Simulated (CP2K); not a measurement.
# MNDOD run of SiH2OF (SMILES O[SiH]F)

What is the vertical electron affinity of SiH2OF at MNDOD? 

Program for the calculation: CP2K 2026.2.

2 further runs of the same task are left out: 2 set aside as unsound or not needed.

## Step 1: The system as given

SiH2OF: 5 atoms, total charge 0, spin state doublet. As SMILES, `O[SiH]F`. Geometry: relaxed at PBE0-D4/def2-TZVP. This is one conformer, not always the lowest.

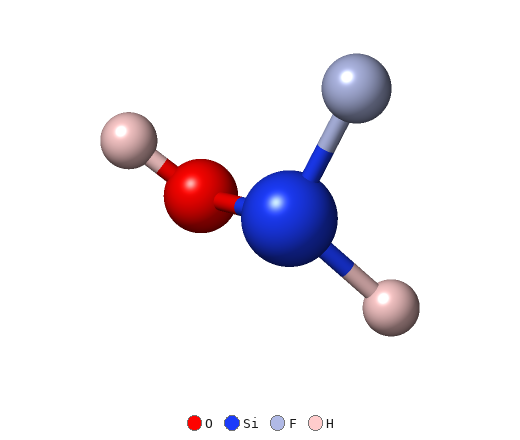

The structure, seen from a chosen angle (oxygen red, silicon blue, fluorine light blue, hydrogen pink).

## Step 2: The energy at MNDOD

The input, molecule.inp:

```
&GLOBAL
  PROJECT molecule
  RUN_TYPE ENERGY
  PRINT_LEVEL MEDIUM
&END GLOBAL
&FORCE_EVAL
  METHOD QUICKSTEP
  &DFT
    CHARGE 0
    MULTIPLICITY 2
    UNRESTRICTED_KOHN_SHAM T
    &QS
      METHOD MNDOD
      EPS_DEFAULT 1.0E-10
      &SE
        &COULOMB
          CUTOFF [angstrom] 50
          RC_RANGE [angstrom] 0
        &END COULOMB
        &EXCHANGE
          CUTOFF [angstrom] 50
          RC_RANGE [angstrom] 0
        &END EXCHANGE
      &END SE
    &END QS
    &POISSON
      PERIODIC NONE
      POISSON_SOLVER ANALYTIC
    &END POISSON
    # SCF settings
    &SCF
      SCF_GUESS ATOMIC
      EPS_SCF 1.0E-06
      MAX_SCF 100
      &DIAGONALIZATION
        ALGORITHM STANDARD
      &END DIAGONALIZATION
      &MIXING
        METHOD DIRECT_P_MIXING
        ALPHA 0.4
      &END MIXING
    &END SCF
    # extra output
    &PRINT
      &MOMENTS
        PERIODIC F
        REFERENCE COM
        MAX_MOMENT 1
      &END MOMENTS
      &MO ON
        ENERGIES T
        OCCUPATION_NUMBERS T
        NDIGITS 6
        &EACH
          QS_SCF 0
        &END EACH
        ADD_LAST NUMERIC
      &END MO
      &HIRSHFELD OFF
      &END HIRSHFELD
    &END PRINT
  &END DFT
  # atoms, cell and kinds
  &SUBSYS
    &CELL
      ABC [angstrom] 19.3 18.5 16.8
      PERIODIC NONE
    &END CELL
    &COORD
      O     -0.615200    -0.884600    -0.276300
      Si     0.283900     0.245700     0.493100
      F      0.207000     1.646500    -0.283100
      H     -1.564500    -0.765100    -0.338000
      H      1.688800    -0.242600     0.404400
    &END COORD
    &TOPOLOGY
      &CENTER_COORDINATES
      &END CENTER_COORDINATES
    &END TOPOLOGY
  &END SUBSYS
&END FORCE_EVAL
```

The run is started by

```console
$ OMP_NUM_THREADS=1 cp2k.psmp molecule.inp > molecule.out
```

Log (excerpt; [...] marks lines left out):

```text
CP2K| version string:                                       CP2K version 2026.2
[...]
 GLOBAL| Method name                                                        CP2K
[...]
 GLOBAL| Run type                                                         ENERGY
[...]
                             - Atoms:                                          5
[...]
                             - Spherical basis functions:                     19
[...]
 Number of electrons:                                                         10
[...]
     1 P_Mix/Diag. 0.40E+00    0.0     0.39926183       -29.7481081605 -2.97E+01
[...]
    16 DIIS/Diag.  0.60E-07    0.0     0.00000012       -33.7505330969 -2.06E-12
  *** SCF run converged in    16 steps ***
  Core-core repulsion energy [eV]:                            855.86709720126123
  Core Hamiltonian energy [eV]:                             -1546.24535670783098
  Two-electron integral energy [eV]:                         -456.04090391089250
  Electronic energy [eV]:                                   -1774.26580866327731
  Total energy [eV]:                                         -918.39871146201597
  Atomic reference energy [eV]:                               912.79748519020097
  Heat of formation [kcal/mol]:                              -129.16735659238475
[...]
 SE_DIPOLE| Moment [Debye]          2.24660978       0.03099626      -0.96940053
 SE_DIPOLE| Derivative [a.u.]       0.00000000       0.00000000       0.00000000
 ENERGY| Total FORCE_EVAL ( QS ) energy [hartree]            -33.750533096858192
[...]
```

Run time: 0.32 s. Hardware: 1 thread of Arm Neoverse V1, shared host.

## Step 3: The singlet anion, same level

The input, calc.inp:

```
&FORCE_EVAL
    METHOD Quickstep
    &DFT
        CHARGE -1
        &QS
            METHOD MNDOD
            EPS_DEFAULT 1.0E-10
            &SE
                &COULOMB
                    CUTOFF [angstrom] 50
                    RC_RANGE [angstrom] 0
                &END COULOMB
                &EXCHANGE
                    CUTOFF [angstrom] 50
                    RC_RANGE [angstrom] 0
                &END EXCHANGE
            &END SE
        &END QS
        ! no periodic images
        &POISSON
            PERIODIC NONE
            POISSON_SOLVER ANALYTIC
        &END POISSON
        &SCF
            SCF_GUESS ATOMIC
            EPS_SCF 1.0E-06
            MAX_SCF 40
            &OT
                MINIMIZER DIIS
                PRECONDITIONER FULL_SINGLE_INVERSE
            &END OT
            &OUTER_SCF
                EPS_SCF 1.0E-06
                MAX_SCF 10
            &END OUTER_SCF
        &END SCF
        &PRINT
            &MOMENTS
                PERIODIC F
                REFERENCE COM
                MAX_MOMENT 1
            &END MOMENTS
            &MO_CUBES
                NLUMO 3
                NHOMO -1
                WRITE_CUBE F
            &END MO_CUBES
            &HIRSHFELD OFF
            &END HIRSHFELD
        &END PRINT
    &END DFT
    ! atoms, cell and kinds
    &SUBSYS
        ! vacuum box
        &CELL
            ABC 19.3 18.5 16.8
            PERIODIC NONE
        &END CELL
        &COORD
            O     -0.615200    -0.884600    -0.276300
            Si     0.283900     0.245700     0.493100
            F      0.207000     1.646500    -0.283100
            H     -1.564500    -0.765100    -0.338000
            H      1.688800    -0.242600     0.404400
        &END COORD
        &TOPOLOGY
            &CENTER_COORDINATES
            &END CENTER_COORDINATES
        &END TOPOLOGY
    &END SUBSYS
&END FORCE_EVAL

&GLOBAL
    PROJECT calc
    RUN_TYPE ENERGY
    PRINT_LEVEL MEDIUM
&END GLOBAL
```

The run is started by

```console
$ OMP_NUM_THREADS=1 cp2k.psmp calc.inp > calc.out
```

Log (excerpt; [...] marks lines left out):

```text
CP2K| version string:                                       CP2K version 2026.2
[...]
 GLOBAL| Method name                                                        CP2K
[...]
 GLOBAL| Run type                                                         ENERGY
[...]
                             - Atoms:                                          5
[...]
                             - Spherical basis functions:                     19
[...]
 Number of electrons:                                                         20
[...]
     1 OT DIIS     0.80E-01    0.0     0.43963440       -30.3022476296 -3.03E+01
[...]
    10 OT DIIS     0.80E-01    0.0     0.00000060       -33.7772689876 -6.61E-11
  *** SCF run converged in    10 steps ***
  Core-core repulsion energy [eV]:                            855.86709720126123
  Core Hamiltonian energy [eV]:                             -1575.40288309100993
  Two-electron integral energy [eV]:                         -399.18089231523328
  Electronic energy [eV]:                                   -1774.99332924862642
  Total energy [eV]:                                         -919.12623204736542
  Atomic reference energy [eV]:                               912.79748519020097
  Heat of formation [kcal/mol]:                              -145.94438117876652
[...]
 SE_DIPOLE| Moment [Debye]          2.68767368      -0.43710706       2.79297384
 SE_DIPOLE| Derivative [a.u.]       0.00000000       0.00000000       0.00000000
 *** WARNING in qs_scf_post_se.F:140 :: Printing of MO cube files not ***
 *** implemented for Semi-Empirical method.                           ***
 ENERGY| Total FORCE_EVAL ( QS ) energy [hartree]            -33.777268987586297
[...]
```

Run time: 0.69 s. Hardware: 1 thread of Arm Neoverse V1, shared host.

## Step 4: Summary of results

At MNDOD:

```
                                          quantity            value
                      doublet SiH2OF: total energy     -33.75053 Eh
                     doublet SiH2OF: dipole moment           2.45 D
doublet SiH2OF: HOMO energy (highest over α and β)         -9.18 eV
                 doublet SiH2OF: heat of formation  -129.2 kcal/mol
                       singlet anion: total energy     -33.77727 Eh
                  singlet anion: heat of formation  -145.9 kcal/mol
 vertical electron affinity (to the singlet anion)         0.728 eV
```

At fixed nuclei the extra electron is bound by 0.73 eV (16.8 kcal/mol). A minimal valence basis can't be trusted even for the sign of an electron affinity.
